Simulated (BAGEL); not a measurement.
# CH5O2Si (SMILES [O]CO[SiH3]) at UHF/3-21G (density fitting with qzvpp-jkfit)

What is the vertical ionisation energy of CH5O2Si at UHF/3-21G (density fitting with qzvpp-jkfit)? 

The calculation is run with BAGEL 1.2.2.

1 further run of the same task is left out (set aside as unsound or not needed).

## (1) The system as given

CH5O2Si has 9 atoms, charge 0, and is taken as a doublet. As SMILES, `[O]CO[SiH3]`. The shape is that of a GFN2-xTB optimisation. This is one conformer, not always the lowest.

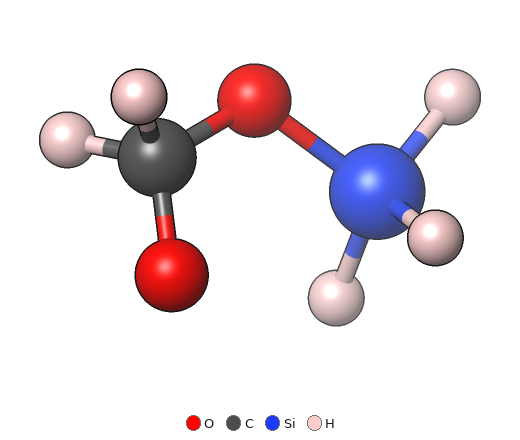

The structure, seen from a chosen angle (oxygen red, carbon dark grey, silicon blue, hydrogen pink).

## (2) A single-point energy at UHF/3-21G (density fitting with qzvpp-jkfit)

Contents of calc.json:

```json
{ "bagel" : [

{
  "title" : "molecule",
  "basis" : "3-21g",
  "df_basis" : "qzvpp-jkfit",
  "angstrom" : true,
  "geometry" : [
    { "atom" : "O", "xyz" : [       1.126120,      -0.488210,      -1.093340 ] },
    { "atom" : "C", "xyz" : [       1.192690,       0.400470,      -0.171550 ] },
    { "atom" : "O", "xyz" : [       0.063160,       0.583490,       0.595580 ] },
    { "atom" : "Si", "xyz" : [      -1.230350,      -0.370060,       0.223870 ] },
    { "atom" : "H", "xyz" : [       1.478790,       1.412470,      -0.572950 ] },
    { "atom" : "H", "xyz" : [       2.043280,       0.215510,       0.542560 ] },
    { "atom" : "H", "xyz" : [      -1.653380,      -0.111270,      -1.151540 ] },
    { "atom" : "H", "xyz" : [      -0.872830,      -1.776780,       0.391850 ] },
    { "atom" : "H", "xyz" : [      -2.147480,       0.134380,       1.235530 ] }
  ]
},

{
  "title" : "uhf",
  "nopen" : 1
},

{
  "title" : "print",
  "file" : "orbitals.molden",
  "orbitals" : true
}

]}
```

The run is started by

```sh
$ BAGEL_NUM_THREADS=1 BAGEL calc.json > calc.out
```

Standard output:

```text
* using 1 threads per process

  ===============================================================
  ===============================================================

  *** Geometry ***

  { "atom" : "O", "xyz" : [      2.128058,     -0.922583,     -2.066113 ] },
  { "atom" : "C", "xyz" : [      2.253857,      0.756779,     -0.324183 ] },
  { "atom" : "O", "xyz" : [      0.119355,      1.102636,      1.125483 ] },
  { "atom" : "Si", "xyz" : [     -2.325025,     -0.699312,      0.423053 ] },
  { "atom" : "H", "xyz" : [      2.794508,      2.669181,     -1.082719 ] },
  { "atom" : "H", "xyz" : [      3.861240,      0.407255,      1.025290 ] },
  { "atom" : "H", "xyz" : [     -3.124435,     -0.210270,     -2.176095 ] },
  { "atom" : "H", "xyz" : [     -1.649410,     -3.357628,      0.740489 ] },
  { "atom" : "H", "xyz" : [     -4.058149,      0.253941,      2.334813 ] },

  Number of auxiliary basis functions:      447

  Since a DF basis is specified, we compute 2- and 3-index integrals:
    o Being stored without compression. Storage requirement is 0.009 GB

  Number of basis functions:       50
  Number of electrons      :       41

    * METHOD: MOLECULE                             0.13

  *** Open-shell HF ***

  === Nuclear Repulsion ===
   175.9856887652

      * DIIS with orbital gradients will be used.

  === UHF iteration (3-21g) ===
      0       -476.56317431          0.05432815           0.06
      1       -476.69799344          0.03847322           0.06
      2       -476.75395467          0.02330205           0.06
      3       -476.78822011          0.00574731           0.06
      4       -476.79770277          0.00370292           0.06
      5       -476.80410070          0.00128370           0.06
      6       -476.80435320          0.00076801           0.06
      7       -476.80446927          0.00030650           0.06
      8       -476.80449510          0.00005071           0.06
      9       -476.80450469          0.00001742           0.06
     10       -476.80450757          0.00000969           0.06
     11       -476.80450870          0.00000432           0.06
     12       -476.80450877          0.00000136           0.06
     13       -476.80450877          0.00000053           0.06
     14       -476.80450877          0.00000043           0.06
     15       -476.80450877          0.00000040           0.06
     16       -476.80450877          0.00000033           0.06
     17       -476.80450877          0.00000022           0.06
     18       -476.80450877          0.00000010           0.06
     19       -476.80450877          0.00000006           0.06
     20       -476.80450878          0.00000004           0.06
     21       -476.80450878          0.00000003           0.06
     22       -476.80450878          0.00000001           0.06
     23       -476.80450878          0.00000000           0.06
    * SCF iteration converged.

    * S^2 (UHF) is 0.7628

    * Permanent dipole moment:
           (   -0.236681,    -0.039834,     0.076132) a.u.

    * METHOD: UHF                                  1.46

    * METHOD: PRINT                                0.00

  ===============================================================
```

It took 1.8 s on 1 thread of Arm Neoverse V2, shared host; peak memory 0.082 GiB.

## (3) The singlet cation at the same level

Contents of hf.json:

```json
{ "bagel" : [

{
  "title" : "molecule",
  "basis" : "3-21g",
  "df_basis" : "qzvpp-jkfit",
  "angstrom" : "true",
  "geometry" : [
    { "atom" : "O", "xyz" : [    1.126120,   -0.488210,   -1.093340 ] },
    { "atom" : "C", "xyz" : [    1.192690,    0.400470,   -0.171550 ] },
    { "atom" : "O", "xyz" : [    0.063160,    0.583490,    0.595580 ] },
    { "atom" : "Si", "xyz" : [   -1.230350,   -0.370060,    0.223870 ] },
    { "atom" : "H", "xyz" : [    1.478790,    1.412470,   -0.572950 ] },
    { "atom" : "H", "xyz" : [    2.043280,    0.215510,    0.542560 ] },
    { "atom" : "H", "xyz" : [   -1.653380,   -0.111270,   -1.151540 ] },
    { "atom" : "H", "xyz" : [   -0.872830,   -1.776780,    0.391850 ] },
    { "atom" : "H", "xyz" : [   -2.147480,    0.134380,    1.235530 ] }
  ]
},
{
  "title" : "hf",
  "charge" : 1
},
{
  "title" : "print",
  "file" : "orbitals.molden",
  "orbitals" : "true"
}

]}
```

The run is started by

```sh
$ BAGEL_NUM_THREADS=1 BAGEL hf.json > hf.out
```

Standard output:

```text
* using 1 threads per process

  ===============================================================
  ===============================================================

  *** Geometry ***

  { "atom" : "O", "xyz" : [      2.128058,     -0.922583,     -2.066113 ] },
  { "atom" : "C", "xyz" : [      2.253857,      0.756779,     -0.324183 ] },
  { "atom" : "O", "xyz" : [      0.119355,      1.102636,      1.125483 ] },
  { "atom" : "Si", "xyz" : [     -2.325025,     -0.699312,      0.423053 ] },
  { "atom" : "H", "xyz" : [      2.794508,      2.669181,     -1.082719 ] },
  { "atom" : "H", "xyz" : [      3.861240,      0.407255,      1.025290 ] },
  { "atom" : "H", "xyz" : [     -3.124435,     -0.210270,     -2.176095 ] },
  { "atom" : "H", "xyz" : [     -1.649410,     -3.357628,      0.740489 ] },
  { "atom" : "H", "xyz" : [     -4.058149,      0.253941,      2.334813 ] },

  Number of auxiliary basis functions:      447

  Since a DF basis is specified, we compute 2- and 3-index integrals:
    o Being stored without compression. Storage requirement is 0.009 GB

  Number of basis functions:       50
  Number of electrons      :       41

    * METHOD: MOLECULE                             0.13

  *** RHF ***

  === Nuclear Repulsion ===
   175.9856887652

      * DIIS with orbital gradients will be used.

  === RHF iteration (3-21g) ===
      0       -476.15819035          0.02936258           0.03
      1       -476.26276479          0.02333881           0.03
      2       -476.34400245          0.00513537           0.03
      3       -476.35041664          0.00408886           0.03
      4       -476.35496435          0.00143256           0.03
      5       -476.35696124          0.00070090           0.03
      6       -476.35736596          0.00030546           0.03
      7       -476.35744529          0.00007930           0.03
      8       -476.35745056          0.00003551           0.03
      9       -476.35745131          0.00001362           0.03
     10       -476.35745135          0.00000484           0.03
     11       -476.35745136          0.00000139           0.03
     12       -476.35745136          0.00000089           0.03
     13       -476.35745136          0.00000027           0.03
     14       -476.35745136          0.00000012           0.03
     15       -476.35745136          0.00000006           0.03
     16       -476.35745136          0.00000006           0.03
     17       -476.35745136          0.00000004           0.03
     18       -476.35745136          0.00000003           0.03
     19       -476.35745136          0.00000001           0.03
     20       -476.35745136          0.00000001           0.03
    * SCF iteration converged.

    * Permanent dipole moment:
           (   -1.874853,    -0.514539,     0.394712) a.u.

    * METHOD: HF                                   0.68

    * METHOD: PRINT                                0.00

  ===============================================================
```

Wall time 0.99 s (1 thread of Arm Neoverse V2, shared host); peak memory 0.082 GiB.

## (4) Results

Level: UHF/3-21G (density fitting with qzvpp-jkfit).

| quantity | value |
| --- | --- |
| doublet CH5O2Si: total energy | -476.80451 Eh |
| doublet CH5O2Si: dipole moment | 0.64 D |
| doublet CH5O2Si: ⟨S²⟩ | 0.763 |
| singlet cation: total energy | -476.35745 Eh |
| singlet cation: HOMO energy | -17.80 eV |
| singlet cation: LUMO energy | -9.87 eV |
| singlet cation: HOMO–LUMO gap | 7.94 eV |
| vertical ionisation energy (to the singlet cation) | 12.165 eV |

In words: Removing an electron at fixed nuclei costs 12.17 eV (281 kcal/mol). Only the singlet of the ionised species was computed; a triplet could lie lower.
